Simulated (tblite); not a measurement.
**C2H7FSSi (SMILES CSC[SiH2]F): GFN1-xTB**

Aim: the vertical singlet–triplet gap of C2H7FSSi at GFN1-xTB, from 2 runs. The job is set up through a Python script.

The calculation is run with tblite 0.8.0.

31 further runs of the same task are left out: 31 set aside as unsound or not needed.

## 1. The system as given

The species is C2H7FSSi (12 atoms), meant as a singlet with charge 0. As SMILES, `CSC[SiH2]F`. The coordinates come from a GFN2-xTB relaxation. This is one conformer, not always the lowest.

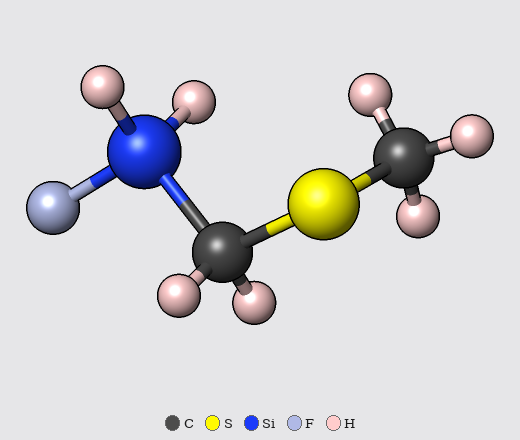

The structure, seen from a chosen angle (carbon dark grey, sulfur yellow, silicon blue, fluorine light blue, hydrogen pink).

## 2. Energy and forces at GFN1-xTB

Input file xtb_job.py:

```python
import json
import numpy as np
from tblite.interface import Calculator

symbols = ["C", "S", "C", "Si", "F", "H", "H", "H", "H", "H", "H", "H"]
numbers = np.array([6, 16, 6, 14, 9, 1, 1, 1, 1, 1, 1, 1])
positions = np.array([  # bohr
    [-2.509745, 1.853047, 2.028073],
    [0.783575, 2.653931, 1.521437],
    [1.401591, 0.884826, -1.377667],
    [1.555509, -2.663021, -0.858578],
    [2.426522, -3.845725, -3.527136],
    [-3.584187, 2.286153, 0.333026],
    [-2.688494, -0.131846, 2.515301],
    [-3.160472, 3.020028, 3.583563],
    [3.217826, 1.599502, -2.034139],
    [-0.021807, 1.451196, -2.755618],
    [-0.916101, -3.775786, -0.388943],
    [3.495767, -3.332343, 0.960680],
])

xtb = Calculator("GFN1-xTB", numbers, positions, charge=0, uhf=0)
xtb.set("verbosity", 0)
xtb.set("accuracy", 0.1)
xtb.add("spin-polarization", 1.0)
wfn = xtb.singlepoint()

print(f"Total energy: {wfn.get('energy') * 27.211386:.8f} eV")
eps = np.atleast_2d(wfn.get("orbital-energies")) * 27.211386
occ = np.atleast_2d(wfn.get("orbital-occupations"))
filled = occ.sum(axis=0) if eps.shape[0] == 1 else occ[0]
homo = np.nonzero(filled > 0.5)[0].max()
print(f"HOMO {eps[0, homo]:.4f} eV")
if homo + 1 < eps.shape[1]:
    print(f"LUMO {eps[0, homo + 1]:.4f} eV, gap {eps[0, homo + 1] - eps[0, homo]:.4f} eV")
mu = wfn.get("dipole") * 2.541746
print(f"Dipole moment: {np.linalg.norm(mu):.4f} D, components " + " ".join(f"{c:.4f}" for c in mu))
q = wfn.get("charges")
g = wfn.get("gradient")
print("atom     charge      dE/dx        dE/dy        dE/dz   (Eh/bohr)")
for i, s in enumerate(symbols):
    print(f"{s:<2}{i + 1:<3} {q[i]:9.4f} {g[i, 0]:12.7f} {g[i, 1]:12.7f} {g[i, 2]:12.7f}")
print(f"gradient norm {np.linalg.norm(g):.6f} Eh/bohr")
out = {k: np.asarray(wfn.get(k)).tolist() for k in ("energy", "gradient", "charges", "dipole", "orbital-energies", "orbital-occupations")}
out.update(symbols=symbols, positions=(positions * 0.529177210903).tolist())
json.dump(out, open("results.json", "w"))
```

The run is started by

```
$ python xtb_job.py
```

What it wrote:

```text
Total energy: -510.85296639 eV
HOMO -10.4021 eV
LUMO -5.3924 eV, gap 5.0097 eV
Dipole moment: 1.4518 D, components -1.2413 0.5158 0.5485
atom     charge      dE/dx        dE/dy        dE/dz   (Eh/bohr)
C 1     -0.0248   -0.0047630   -0.0013256    0.0022804
S 2     -0.1220   -0.0025912   -0.0020303   -0.0075065
C 3     -0.0817    0.0029295    0.0080557    0.0005418
Si4      0.3816   -0.0011489    0.0024091    0.0077444
F 5     -0.2392    0.0024224   -0.0018534   -0.0097378
H 6      0.0300    0.0033497    0.0009724   -0.0001887
H 7      0.0285    0.0032063    0.0015445   -0.0006095
H 8      0.0372    0.0007324   -0.0002990   -0.0010346
H 9      0.0552   -0.0024766   -0.0042363    0.0023372
H 10     0.0438   -0.0001451   -0.0029690    0.0054725
H 11    -0.0570   -0.0043238   -0.0004074   -0.0007748
H 12    -0.0516    0.0028080    0.0001391    0.0014757
gradient norm 0.021602 Eh/bohr
```

It took 0.45 s on 1 thread of Intel Xeon at 2.50GHz (Skylake/Cascade Lake), shared host.

## 3. The triplet, same level

Input file xtb_job.py:

```python
import json
import numpy as np
from tblite.interface import Calculator

symbols = ["C", "S", "C", "Si", "F", "H", "H", "H", "H", "H", "H", "H"]
numbers = np.array([6, 16, 6, 14, 9, 1, 1, 1, 1, 1, 1, 1])
positions = np.array([  # bohr
    [-2.509745, 1.853047, 2.028073],
    [0.783575, 2.653931, 1.521437],
    [1.401591, 0.884826, -1.377667],
    [1.555509, -2.663021, -0.858578],
    [2.426522, -3.845725, -3.527136],
    [-3.584187, 2.286153, 0.333026],
    [-2.688494, -0.131846, 2.515301],
    [-3.160472, 3.020028, 3.583563],
    [3.217826, 1.599502, -2.034139],
    [-0.021807, 1.451196, -2.755618],
    [-0.916101, -3.775786, -0.388943],
    [3.495767, -3.332343, 0.960680],
])

tb = Calculator("GFN1-xTB", numbers, positions, charge=0, uhf=2)
tb.set("accuracy", 0.1)
tb.add("spin-polarization", 1.0)
result = tb.singlepoint()

print(f"E(total): {result.get('energy') * 2625.4996:.8f} kJ/mol")
eps = np.atleast_2d(result.get("orbital-energies")) * 27.211386
occ = np.atleast_2d(result.get("orbital-occupations"))
filled = occ.sum(axis=0) if eps.shape[0] == 1 else occ[0]
homo = np.nonzero(filled > 0.5)[0].max()
print(f"HOMO {eps[0, homo]:.4f} eV")
if homo + 1 < eps.shape[1]:
    print(f"LUMO {eps[0, homo + 1]:.4f} eV, gap {eps[0, homo + 1] - eps[0, homo]:.4f} eV")
mu = result.get("dipole") * 2.541746
print(f"|mu|: {np.linalg.norm(mu):.4f} D, components " + " ".join(f"{c:.4f}" for c in mu))
q = result.get("charges")
g = result.get("gradient")
print("atom     charge      dE/dx        dE/dy        dE/dz   (Eh/bohr)")
for i, s in enumerate(symbols):
    print(f"{s:<2}{i + 1:<3} {q[i]:9.4f} {g[i, 0]:12.7f} {g[i, 1]:12.7f} {g[i, 2]:12.7f}")
print(f"gradient norm {np.linalg.norm(g):.6f} Eh/bohr")
out = {k: np.asarray(result.get(k)).tolist() for k in ("energy", "gradient", "charges", "dipole", "orbital-energies", "orbital-occupations")}
out.update(symbols=symbols, positions=(positions * 0.529177210903).tolist())
json.dump(out, open("results.json", "w"))
```

The run is started by

```
$ python xtb_job.py
```

What it wrote:

```text
------------------------------------------------------------
  cycle        total energy    energy error   density error
------------------------------------------------------------
      1     -18.53443952904  -1.8669772E+01   3.5597649E-01
      2     -18.54327525099  -8.8357220E-03   2.3975123E-01
      3     -18.31990243363   2.2337282E-01   1.9347939E-01
      4     -18.58987520304  -2.6997277E-01   6.7448976E-02
      5     -18.59623469585  -6.3594928E-03   3.8248064E-02
      6     -18.59757813218  -1.3434363E-03   2.7714816E-02
      7     -18.59862551518  -1.0473830E-03   9.3794263E-03
      8     -18.59867947564  -5.3960460E-05   2.2517291E-03
      9     -18.59868155570  -2.0800589E-06   5.9700995E-04
     10     -18.59868236640  -8.1069968E-07   6.8005692E-04
     11     -18.59868271298  -3.4658332E-07   2.5517670E-04
     12     -18.59868281916  -1.0618317E-07   4.9044534E-05
     13     -18.59868282031  -1.1504291E-09   1.2153710E-05
     14     -18.59868282094  -6.2412298E-10   3.7220201E-06
     15     -18.59868282097  -2.8155256E-11   1.3558160E-06
------------------------------------------------------------

 total:                                   0.043 sec
E(total): -48830.83430697 kJ/mol
HOMO -5.8446 eV
LUMO -4.8997 eV, gap 0.9450 eV
|mu|: 1.4408 D, components -1.3520 0.4894 0.0925
atom     charge      dE/dx        dE/dy        dE/dz   (Eh/bohr)
C 1     -0.0588    0.0148228    0.0084926    0.0140132
S 2     -0.0151   -0.0362352   -0.0419001   -0.0433507
C 3     -0.0977    0.0139280    0.0196242    0.0203629
Si4      0.3648    0.0033065    0.0038789    0.0080176
F 5     -0.2417   -0.0018164    0.0027404   -0.0044250
H 6      0.0319    0.0053817    0.0021791    0.0003609
H 7      0.0278    0.0020331    0.0041058   -0.0001679
H 8      0.0123   -0.0023890    0.0015135    0.0011741
H 9      0.0320    0.0004391   -0.0018580   -0.0025944
H 10     0.0523    0.0018141    0.0038202    0.0042986
H 11    -0.0540   -0.0038721   -0.0019690    0.0001049
H 12    -0.0537    0.0025875   -0.0006275    0.0022058
gradient norm 0.081806 Eh/bohr
```

Run time: 0.39 s. Hardware: 1 thread of Intel Xeon at 2.50GHz (Skylake/Cascade Lake), shared host.

## 4. Summary of results

At GFN1-xTB:

| quantity | value |
| --- | --- |
| singlet: total energy | -18.77350 Eh |
| singlet: dipole moment | 1.45 D |
| singlet: HOMO energy | -10.40 eV |
| singlet: LUMO energy | -5.39 eV |
| singlet: HOMO–LUMO gap | 5.01 eV |
| singlet: largest force on an atom | 0.525 eV/Å |
| triplet: total energy | -18.59868 Eh |
| triplet: dipole moment | 1.44 D |
| triplet: HOMO energy (as the program lists it) | -5.84 eV |
| triplet: LUMO energy (as the program lists it) | -4.90 eV |
| triplet: largest force on an atom | 3.617 eV/Å |
| vertical energy of the triplet above the singlet | 4.757 eV |

**Reading.** At this shape the triplet lies 4.76 eV (459 kJ/mol) above the singlet. The largest force (singlet) is 0.52 eV/Å: the shape isn't a stationary point for this species at this level.
